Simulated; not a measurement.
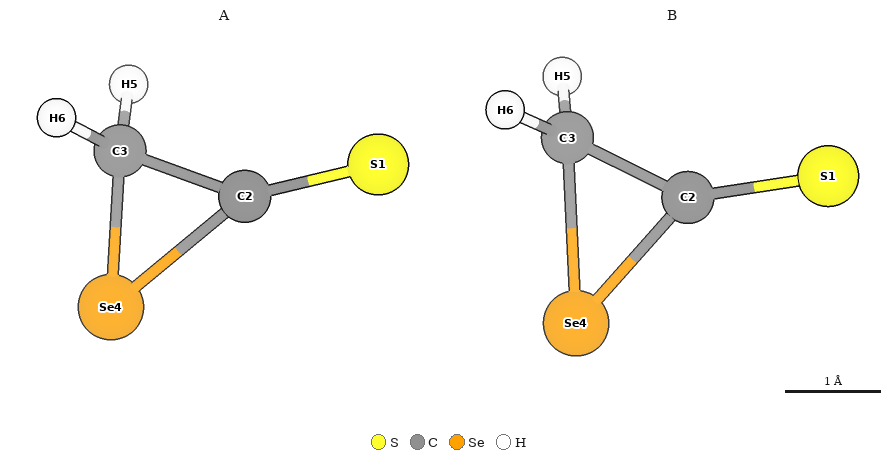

Two geometries of C2H2SSe, drawn at one scale. One is the start of a relaxation, the other its converged end. Style: ball-and-stick. Shown at a tilt.

The calculation used RKS r2SCANh-D4/def2-SVP. Settings: no spin polarisation; force threshold 0.02 eV/Å; at most 50 steps.

Question: Which geometry has the lower energy?

Answer: Structure B is the relaxed one. The run was meant to prepare an end point of a later path (hydrogen shift) calculation, from a guessed geometry; whether the relaxed structure still is that end point isn't judged here. Se4 moves most after the best rigid fit: 0.25 Å. Largest moves by element: Se 0.25 Å, H 0.17 Å, C 0.15 Å, S 0.15 Å. Near-neighbour distances that change, for instance: C3–Se4 1.701 → 1.991 Å, C2–Se4 2.032 → 1.899 Å, S1–C2 1.481 → 1.597 Å, C3–H5 1.140 → 1.096 Å. Among the angles between lasting bonds that change: C3–C2–Se4 55.4° → 71.5°, C2–C3–Se4 79.3° → 64.8°, S1–C2–Se4 152.2° → 143.0°. Among other motions, torsion angles change about C2–Se4 by about 30°. After 6 accepted moves (7 points after the start) the energy has fallen by 1.645 eV. Largest force component: 7.6 eV/Å at the start, 0.0042 eV/Å at the end. The line search rejected the trial step at point 6 of the run, counted from 0.

The r2SCANh-D4/def2-SVP relaxation behind this (6 atoms in its input) needed 31 s of wall time on 2 threads of Arm Neoverse V2, with a peak memory of 0.2 GiB. Command: `dft run input.yaml --threads 2 --pin off --max-ram 3072MiB --backend cpu --events-out ev --progress --plain --runs-dir out`. The host was shared, so the time is rough. The program was a development build.
